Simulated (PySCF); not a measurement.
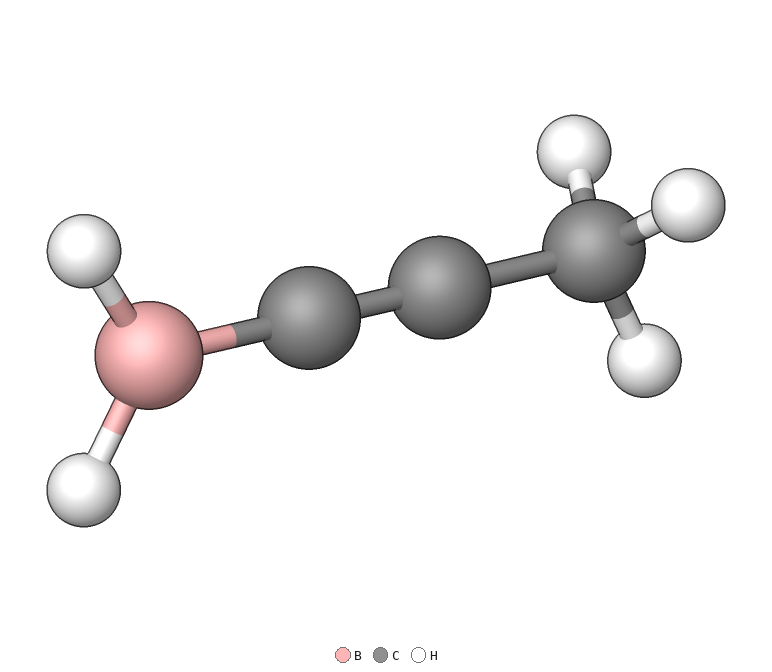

(Drawn from a calculation with PySCF.)

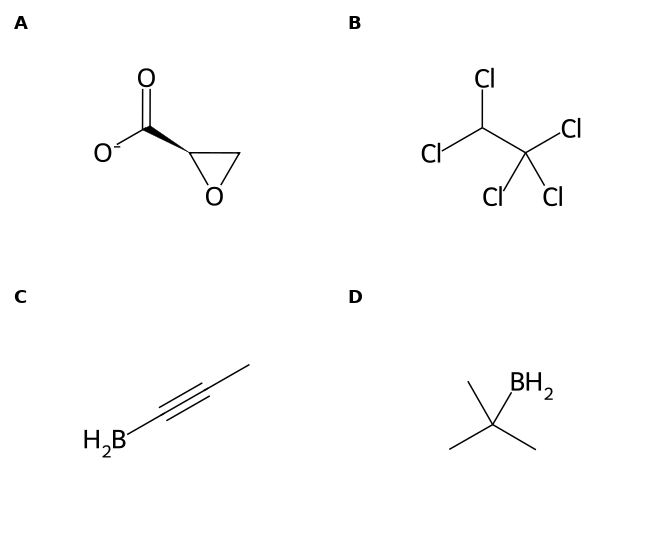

Which structural formula matches the 3D model?

Answer. C, `BC#CC`.

Time and hardware: 4 timed runs behind this (inputs of 8 to 16 atoms) took 6.3 to 40 s of wall time each, on one thread (processor not recorded).
